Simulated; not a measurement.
# VIrB₃: single-point calculation

The run: single-point calculation of VIrB₃ (10 atoms in the cell). Method and program: DFT with r2SCAN, PAW plane waves, no spin polarisation.

The structure is a generated one, with these elements put on the sites of a known structure type; it need not be a known phase. Figures and captions count atoms from 1; the log counts them from 0 in places.

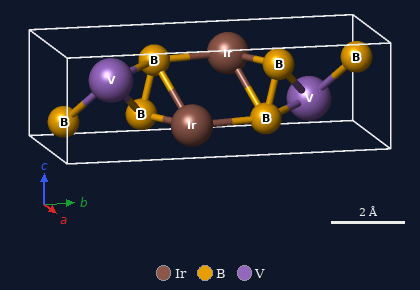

*The input geometry (ball-and-stick view of the cell of the calculation, seen slightly off an axis).*

Input
```yaml
crystal:
  lattice:
    - [3.091601, 0.0, 0.0]
    - [1.5458, -8.923946, 0.0]
    - [0.0, 0.0, -3.030582]
  atoms:
    - { symbol: Ir, position: [0.205, 0.59, 0.75] }
    - { symbol: Ir, position: [0.795, 0.41, 0.25] }
    - { symbol: B, position: [0.653, 0.694, 0.75] }
    - { symbol: B, position: [0.347, 0.306, 0.25] }
    - { symbol: V, position: [0.928, 0.144, 0.75] }
    - { symbol: V, position: [0.072, 0.856, 0.25] }
    - { symbol: B, position: [0.326, 0.348, 0.75] }
    - { symbol: B, position: [0.674, 0.652, 0.25] }
    - { symbol: B, position: [0.525, 0.95, 0.75] }
    - { symbol: B, position: [0.475, 0.05, 0.25] }
  symmetry: { tolerance: 0.0003 }
kpoints:
  mp_grid: { grid: [6, 6, 6], shift: [0, 0, 0] }
  band_path:
    path:
      - [0.0, 0.0, 0.0]
      - [0.0, -0.5, 0.0]
      - [0.48499752, -0.25750124, 0.0]
      - [0.51500248, 0.25750124, 0.0]
      - [0.0, 0.0, 0.0]
      - [0.0, 0.0, -0.5]
      - [0.51500248, 0.25750124, -0.5]
      - [0.48499752, -0.25750124, -0.5]
      - [0.0, -0.5, -0.5]
      - [0.0, -0.5, 0.0]
      - [0.0, 0.0, 0.0]
    npoints: 6
magnetization:
  spin_polarized: false
scf:
  occupations: { method: fermi_dirac, width: 0.0411 }
  lower_state_search: "off"
  max_iter: 200
hamiltonian:
  pseudopotentials: { kind: paw }
  xc: r2scan
basis:
  ecutwfc: 500
  fft_grid_basis: typed
output:
  forces: true
  stress: true
  eigenvalues: true
  populations: true
  elf: true
  write_potential: true
  volumetric_format: npy
  dos:
    e_range: [-12, 8]
    de: 0.05
    projected: { site_lists: { B: [B], Ir: [Ir], V: [V] } }
  write_density: true
checkpoint:
  read: saved_state
```

Command:
```bash
dft run input.yaml --threads 1 --pin off --max-ram 2560MiB --backend cpu --events-out ev --progress --plain --runs-dir out
```

Log
```
Engine: dft, x86_64-unknown-linux-gnu
Pseudopotentials: kind: paw
Pseudopotential: Ir, paw, valence charge 17, recommended cutoff 500 eV (meta_gga), Ir.paw
Pseudopotential: B, paw, valence charge 3, recommended cutoff 500 eV (meta_gga), B.paw
Pseudopotential: V, paw, valence charge 13, recommended cutoff 500 eV (meta_gga), V.paw
Functional definition: r2SCAN
  parameter k0 = 0.174
  parameter k1 = 0.065
  parameter a1 = 4.9479
  exchange = r2scan_x(k0 = k0, k1 = k1, a1 = a1)
  correlation = r2scan_c
Crystal: 10 atoms, lattice volume = 83.612 Å³
Basis set: ecut = 500 eV, 2139 PW (Γ), exchange–correlation on 96×288×96 points (64 copies of the dense FFT grid, shifted against one another)
Bands: 49, of which v1, the nominal top of the filled ones, is band 39 counted from 1 (38 counted from 0)
Symmetry: 8 space group operations
Space group: Cmcm (ITA 63), of the structure as read, at distance tolerance 1.3e-3 Å
k-points: 52 of 216
Non-local potential: Ir, projectors of the file, l = 0: 3, l = 1: 2, l = 2: 2, l = 3: 1
Non-local potential: B, projectors of the file, l = 0: 2, l = 1: 2, l = 2: 1
Non-local potential: V, projectors of the file, l = 0: 3, l = 1: 2, l = 2: 3, l = 3: 1
PAW form: soft (Blöchl's): semilocal exchange-correlation on the pseudo side does not see the compensation charge
PAW frozen core: Ir, regenerated for the run's functional (the file was generated under x = pbe(κ = 0.804, μ = 0.2195149727645171), c = pbe(β = 0.06672455060314922))
PAW frozen core: B, regenerated for the run's functional (the file was generated under x = pbe(κ = 0.804, μ = 0.2195149727645171), c = pbe(β = 0.06672455060314922))
PAW frozen core: V, regenerated for the run's functional (the file was generated under x = pbe(κ = 0.804, μ = 0.2195149727645171), c = pbe(β = 0.06672455060314922))
PAW one-centre angular grid: Ir, 590 points (default); XC on 160 Gauss nodes
PAW one-centre angular grid: B, 302 points (default); XC on 160 Gauss nodes
PAW one-centre angular grid: V, 590 points (default); XC on 160 Gauss nodes
Initial density: read from a saved state, or passed on in memory by an earlier SCF of this step, an earlier step, the calling program or the single point that the run made first
Initial wavefunctions: pseudopotential atomic-orbital guess
Functional: x = r2scan, c = r2scan; τ floored in thin density (d = 2e-4 eV/Å³)
iter 1 solved again at ethr=2.33e-5 eV; its pass at ethr=3.10e-3 eV (dr2=1.82e-2 eV) is discarded
SCF iter   1: F=-30668.139910 eV  HF=-30668.134496 eV  |F-HF|=5.41e-3  |Δ(HF+E_count)|=         —  Δρ=4.39e-3  dr2=1.51e-2  dr2_τ=1.37e-2  ethr=2.33e-5  ⟨swp⟩=2.1  Hψ=13596  notcnv=0
preconditioner: auto → Kerker (q_TF=auto, 2.697 Å⁻¹)  [metal: Δε(μ)=0.015 eV  Ē_g=8.766 eV  σ=0.041 eV  W_gap=0.09  n_scr=28 (ndim 8)  ℏωp=27.5 eV  f_vac=0.000  D(μ)=3.47/eV (n_scr^D=28)]
SCF iter   2: F=-30668.150377 eV  HF=-30668.150540 eV  |F-HF|=1.63e-4  |Δ(HF+E_count)|=   1.60e-2  Δρ=2.46e-3  dr2=2.41e-3  dr2_τ=6.15e-4  ethr=1.94e-5  ⟨swp⟩=2.8  Hψ=4960  notcnv=0
SCF iter   3: F=-30668.148214 eV  HF=-30668.151443 eV  |F-HF|=3.23e-3  |Δ(HF+E_count)|=   9.04e-4  Δρ=1.65e-3  dr2=4.04e-3  dr2_τ=1.85e-4  ethr=3.09e-6  ⟨swp⟩=2.2  Hψ=4035  notcnv=0
SCF iter   4: F=-30668.151546 eV  HF=-30668.151604 eV  |F-HF|=5.80e-5  |Δ(HF+E_count)|=   1.61e-4  Δρ=3.56e-4  dr2=1.28e-4  dr2_τ=4.32e-6  ethr=3.09e-6  ⟨swp⟩=1.6  Hψ=2820  notcnv=0
SCF iter   5: F=-30668.151569 eV  HF=-30668.151616 eV  |F-HF|=4.70e-5  |Δ(HF+E_count)|=   1.15e-5  Δρ=1.34e-4  dr2=5.35e-5  dr2_τ=1.22e-6  ethr=1.64e-7  ⟨swp⟩=2.2  Hψ=3668  notcnv=0
SCF iter   6: F=-30668.151618 eV  HF=-30668.151619 eV  |F-HF|=5.21e-7  |Δ(HF+E_count)|=   2.61e-6  Δρ=3.25e-5  dr2=1.22e-6  dr2_τ=9.13e-8  ethr=6.86e-8  ⟨swp⟩=1.0  Hψ=2548  notcnv=0
SCF iter   7: F=-30668.151619 eV  HF=-30668.151619 eV  |F-HF|=7.66e-8  |Δ(HF+E_count)|=   2.84e-7  Δρ=7.33e-6  dr2=1.24e-7  dr2_τ=7.30e-9  ethr=1.56e-9  ⟨swp⟩=2.3  Hψ=3633  notcnv=0
SCF iter   8: F=-30668.151619 eV  HF=-30668.151619 eV  |F-HF|=4.37e-9  |Δ(HF+E_count)|=   2.19e-8  Δρ=3.10e-6  dr2=9.37e-9  dr2_τ=1.03e-9  ethr=1.28e-10  ⟨swp⟩=9.2  Hψ=14612  notcnv=0
SCF 1 converged in 8 iterations: F = -30668.151619 eV  dr2 = 9.37e-9
  greatest PAW one-centre occupation: 1.007 electrons in one spin orbital (limit 2), on the Ir atom at site 1 (counted from 0), in its partial waves of l = 1
```

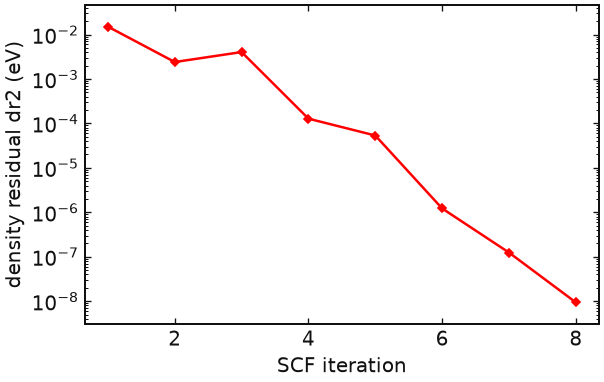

*Convergence of the self-consistent field: density residual dr2 against the SCF iteration.*

The residual falls almost steadily, with no more than small rises.

```
NSCF: frozen V_eff on 61 k-points
SCF converged after 8 iterations
Free energy (F): -30668.151619 eV
Harris-Foulkes:  -30668.151619 eV  (|F-HF|=4.37e-9)
Internal energy: -30668.131408 eV  (E = F + TS)
E sigma→0 (E₀):  -30668.141513 eV
Entropy (-TS):   -0.020211 eV (-2.021 meV/atom)
Fermi energy:    20.658643 eV
--- Per-component energies (eV) ---
  E_band       = -461.568273
  E_kinetic    = 2270.760995
  E_local      = -5670.545252  (includes V_loc(G=0)·N_el)
  E_nonlocal   = 131.078524
  E_hartree    = 2476.370002
  E_xc         = -970.598961
  E_vxc        = -1310.592261  (∫ρ·V_xc dr)
  E_paw        = -21229.559983  (= ΣΔE_a)
  E_vpaw       = -914.646817  (= ΣTr[D̂ρ^β])
  E_aug_tail   = 0.000333  (compensation charges beyond the density's cutoff)
  E_vtau       = 79.639065  (kinetic-family band-sum trace: ∫τ·v_τ [+ j·A + Jᵃ·Aᵃ] dr)
  E_ewald      = -7674.361064
  E_core_change = -1.276001  (= ΣΔE_core)
  E_smearing   = -0.020211  (= −TS)
  E_closure    = -0.000000  (closes the sum)
  Σ components = -30668.151619   (vs F -30668.151619, Δ=0.00e0)
--- Forces (eV/Å), atoms counted from 1 ---
  atom   1  Ir     0.00000013     4.49312600     0.00000000
  atom   2  Ir    -0.00000013    -4.49312600    -0.00000000
  atom   3  B     -0.00000031   -11.05292857    -0.00000000
  atom   4  B      0.00000031    11.05292857     0.00000000
  atom   5  V      0.00000000     0.04205732    -0.00000000
  atom   6  V     -0.00000000    -0.04205732     0.00000000
  atom   7  B     -0.00000001    -0.22263082     0.00000000
  atom   8  B      0.00000001     0.22263082    -0.00000000
  atom   9  B     -0.00000001    -0.34572923    -0.00000000
  atom  10  B      0.00000001     0.34572923     0.00000000
  max |Σ_I F_I| component: 3.55e-15 eV/Å
--- Stress (GPa, compression-positive) ---
       86.815288      -0.000001       0.000000
       -0.000001      39.264024       0.000000
        0.000000       0.000000      50.345209
  P = ⅓ Tr σ = 58.8082 GPa (588.082 kbar)
--- Band table (eV; the first three rows and the last of 52) ---
  k-point 0: bands = ["-75.1951", "-75.1369", "-46.8110", "-46.7933", "-32.1631", "-31.9058", "-31.8190", "-31.5375", "-31.4598", "-31.2034", "-19.7071", "-19.5680", "-19.4917", "-19.4686", "-19.3658", "-19.3310", "3.4688", "4.9629", "7.3177", "9.5541", "11.1489", "11.9964", "12.1066", "12.3936", "12.4769", "13.0784", "13.1261", "14.7500", "15.4612", "15.8417", "16.5298", "17.1075", "17.4045", "17.6639", "17.8218", "18.1155", "18.1732", "18.7045", "20.7886", "21.1073", "21.3483", "21.7612", "21.7706", "22.3062", "22.5528", "22.6420", "23.9966", "24.4104", "24.8991"]
  k-point 1: bands = ["-75.1898", "-75.1394", "-46.8062", "-46.7908", "-32.1419", "-31.9189", "-31.8132", "-31.6212", "-31.4129", "-31.2437", "-19.6953", "-19.5761", "-19.4858", "-19.4658", "-19.4018", "-19.3731", "3.8954", "5.2098", "7.6798", "9.8780", "10.6485", "10.7478", "12.2172", "12.2824", "12.5424", "13.3185", "14.1117", "14.7982", "15.2856", "15.4011", "15.4412", "16.2300", "16.6196", "17.4963", "18.2114", "18.6917", "18.9650", "19.9866", "20.7269", "20.7578", "20.9416", "21.6620", "21.9879", "22.3668", "22.4352", "22.9815", "23.9102", "24.3928", "25.5215"]
  k-point 2: bands = ["-75.1764", "-75.1473", "-46.7957", "-46.7868", "-32.0868", "-31.9579", "-31.8039", "-31.7280", "-31.3809", "-31.3195", "-19.6679", "-19.6030", "-19.4729", "-19.4676", "-19.4613", "-19.4552", "5.0202", "5.8382", "8.4080", "9.0859", "9.4807", "10.9915", "11.8525", "12.4235", "12.7523", "13.1016", "13.7650", "13.9199", "14.0646", "15.1212", "15.8565", "17.0657", "17.5886", "17.6945", "17.8606", "19.1723", "19.2007", "19.6693", "20.4388", "20.5577", "20.7959", "21.6622", "21.9590", "22.0411", "22.9534", "23.4965", "24.0935", "24.8384", "26.0390"]
  k-point 51: bands = ["-75.1558", "-75.1558", "-46.7761", "-46.7761", "-32.2129", "-32.2129", "-31.6603", "-31.6603", "-31.4271", "-31.4271", "-19.6178", "-19.6178", "-19.6021", "-19.6021", "-19.4759", "-19.4759", "6.9590", "6.9590", "8.6241", "8.6241", "11.5463", "11.5463", "12.7540", "12.7540", "13.2373", "13.2373", "14.1125", "14.1125", "15.3094", "15.3094", "15.4585", "15.4585", "16.3735", "16.3735", "16.9244", "16.9244", "19.4671", "19.4671", "21.9597", "21.9597", "22.1337", "22.1337", "22.5723", "22.5723", "22.8946", "22.8946", "23.3120", "23.3120", "23.7219"]
--- Löwdin populations: 10 sites ---
  site symbol       q [e]
     0     Ir     16.2267
     1     Ir     16.2267
     2      B      3.4227
     3      B      3.4227
     4      V     12.1441
     5      V     12.1441
     6      B      3.5371
     7      B      3.5371
     8      B      3.4921
     9      B      3.4921
  spilling = 0.004544 (of n_electrons = 78.000000)
```

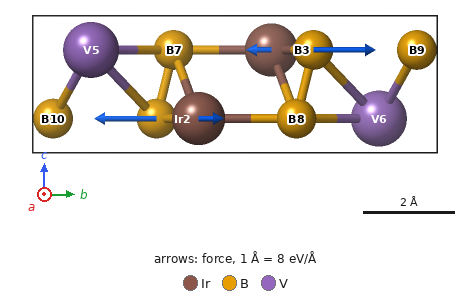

*Forces on the atoms as blue arrows (ball-and-stick view of the cell of the calculation, along the a axis; atoms are numbered from 1 in the order of the input); the smallest are left out.*

The largest act on B3, B4 (11.05 eV/Å); Ir1, Ir2 (4.49 eV/Å). The geometry is not a stationary point of this energy.

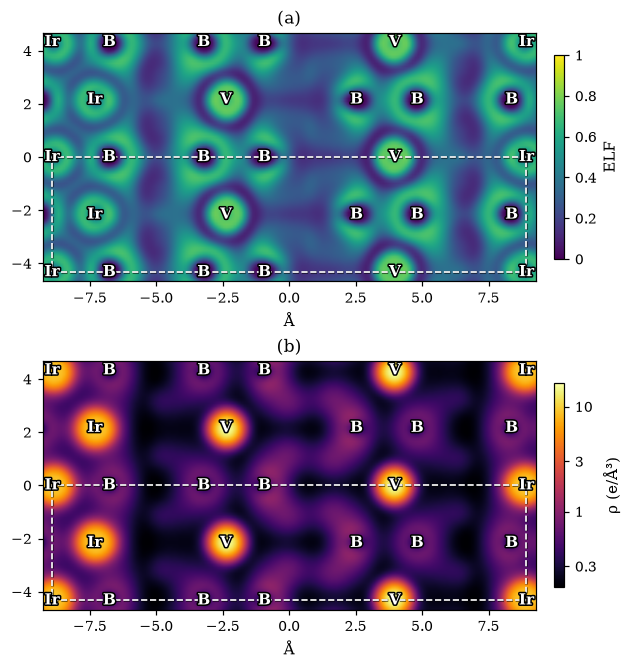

*(a) ELF; (b) valence charge density (pseudo) on the (101) plane of the conventional cell.*

The section cuts through Ir, B and V sites. V–B (2.32 Å): ρ at the midpoint is about 0.39 e/Å³; the ELF is about 0.30 at the midpoint. V–B (2.60 Å): ρ at the midpoint is about 0.27 e/Å³; the ELF is about 0.20 at the midpoint. Away from the nuclei the density in this plane falls to 0.19 e/Å³ at its lowest. The strong features right at Ir and V lie inside the PAW spheres (semicore, d or f shells) and say nothing about bonding. The fields are those of the smooth PAW valence density.

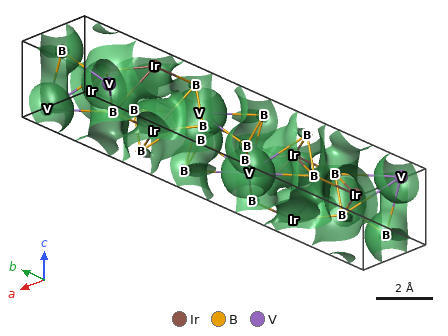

*Isosurface of the valence charge density (pseudo) at 0.5 e/Å³ (green), seen at an oblique angle. Sticks mark near contacts. The outline is the cell set on symmetry axes.*

At this value the density is joined into sheets; it holds about 80 % of the electrons treated as valence (semicore included). It is pinched off along the V–B (2.32 Å) contacts. On the grid the lowest density along these lines, outside the cores, is 1.1 e/Å³ (B–B, 1.56 Å), 1.2 e/Å³ (B–Ir, 1.80 Å), 0.38 e/Å³ (V–B, 2.32 Å) and 0.78 e/Å³ (B–B, 1.76 Å).

Summary

```tsv
quantity	value
outcome	converged
space group (tolerance 0.01 Å)	Cmcm (63)
electrons treated	78
free energy	−30668.1516 eV
Fermi energy	20.659 eV
pressure	58.81 GPa
largest force (length of the vector)	11.053 eV/Å
hardware	1 thread of an x86-64 CPU, shared host
wall time	42 s
peak memory	0.73 GiB
```

Remarks

The run has no spin polarisation, so a magnetic state may lie lower. Spin–orbit coupling is left out, which matters for Ir.
